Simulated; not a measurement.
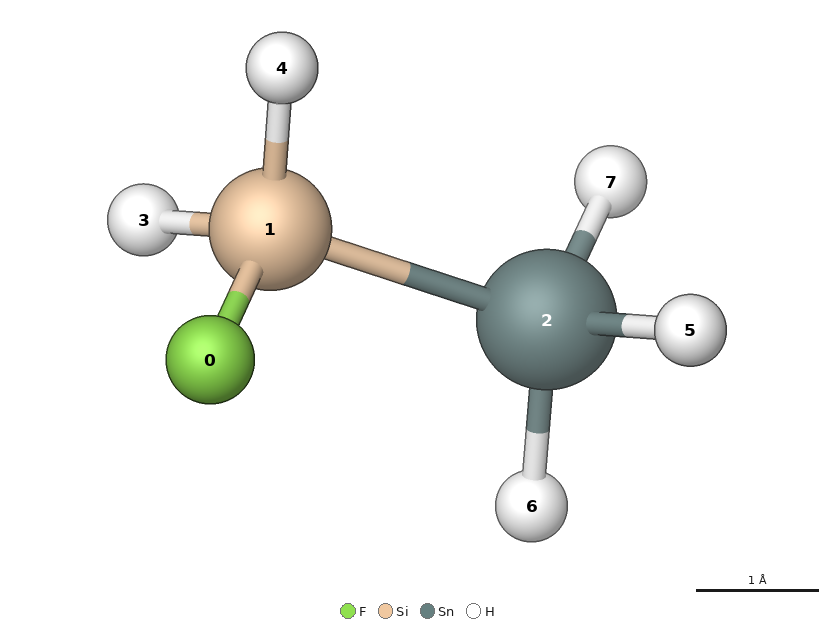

The structure as it stands in the input. Atoms are numbered from 0, in the order of the input.

The calculation was set up as follows.

```yaml
crystal:
  periodic: [false, false, false]
  atoms:
    - {symbol: F, position_ang: [-2.233082, -0.243470, -0.726605]}
    - {symbol: Si, position_ang: [-0.780185, 0.402176, -0.959198]}
    - {symbol: Sn, position_ang: [0.804180, -0.385065, 0.901532]}
    - {symbol: H, position_ang: [-0.305298, -0.027815, -2.299822]}
    - {symbol: H, position_ang: [-0.937692, 1.879627, -0.955067]}
    - {symbol: H, position_ang: [0.239349, 0.110853, 2.432707]}
    - {symbol: H, position_ang: [0.951825, -2.084359, 0.896680]}
    - {symbol: H, position_ang: [2.353204, 0.290954, 0.653971]}
basis:
  gaussian: {orbitals: def2-SVP}
hamiltonian: {xc: {name: r2SCAN}, dispersion: rvv10}
md: {timestep: 1 fs, n_steps: 50, ensemble: nvt_nose_hoover, temperature: 1500, initial_velocities: maxwell_boltzmann, seed: 639}
```

It was started with:

```sh
dft run in.yaml --threads 2 --pin off --events-out ev --progress --plain --max-ram 4352MiB
```

Result (its end):

```
mean field -16500.63030036 eV, -606.3869790091 hartree, gradient 2.7e-5 eV, S^2 0.000000; 0 other end points of the search recorded, 0 dependent functions left out
the calculation of the forces begins
reference -16500.63031210 eV, -606.3869794408 hartree; 25, 25 occupied and 58, 58 virtual orbitals, 925 factors
md step    49: t =    49.00 fs  T =   491.3 K  F+E_penalty+E_count = -16500.63030036 eV  E_kin = 0.380999 eV  conserved = -16500.31976725 eV  (27 SCF iters)
these checks for a lower state are left out or cut short: starts, cluster_reference, orbital_swaps, neighbouring_geometries, increment
925 factors; their error is unknown
mean field -16500.63510715 eV, -606.3871556555 hartree, gradient 6.8e-6 eV, S^2 0.000000; 0 other end points of the search recorded, 0 dependent functions left out
the calculation of the forces begins
reference -16500.63511888 eV, -606.3871560867 hartree; 25, 25 occupied and 58, 58 virtual orbitals, 925 factors
925 factors; their error is unknown
mean field -16500.63510715 eV, -606.3871556555 hartree, gradient 6.7e-6 eV, S^2 0.000000; 1 other end points of the search recorded, 0 dependent functions left out
the calculation of the forces begins
reference -16500.63511888 eV, -606.3871560867 hartree; 25, 25 occupied and 58, 58 virtual orbitals, 925 factors
md step    50: t =    50.00 fs  T =   498.1 K  F+E_penalty+E_count = -16500.63510715 eV  E_kin = 0.386273 eV  conserved = -16500.32125109 eV  (25 SCF iters)
Total energy: -16500.63511888 eV, -606.3871560867 hartree
Atom 0 at    -2.380221    -0.159553    -0.876083 Å, force    -0.348418     0.010440     0.143588 eV/Å
Atom 1 at    -0.840033     0.326386    -0.984867 Å, force     0.378581    -1.971294     0.861599 eV/Å
Atom 2 at     0.835167    -0.381312     0.934390 Å, force     0.286993    -1.348622    -2.399320 eV/Å
Atom 3 at    -0.486933     0.374034    -2.382470 Å, force     0.402226    -0.543836    -0.910181 eV/Å
Atom 4 at    -0.562760     1.606742    -0.587526 Å, force    -0.299937     3.194175     0.644192 eV/Å
Atom 5 at     0.601411     0.031211     2.496798 Å, force    -0.277832     0.280181     0.969615 eV/Å
Atom 6 at     1.270506    -2.026653     0.609019 Å, force    -0.151371    -0.038006     0.527147 eV/Å
Atom 7 at     2.270587     0.271944     0.255534 Å, force     0.009758     0.416963     0.163360 eV/Å
Dipole moment:     0.113224     0.121498     0.100086 e Å
```

Self-consistency was reached.

Timing: the calculation behind this (8 atoms in its input) took 3.8 min of wall time on 2 threads of Arm Neoverse V1. The host was shared, so the time is rough. The program was a development build.
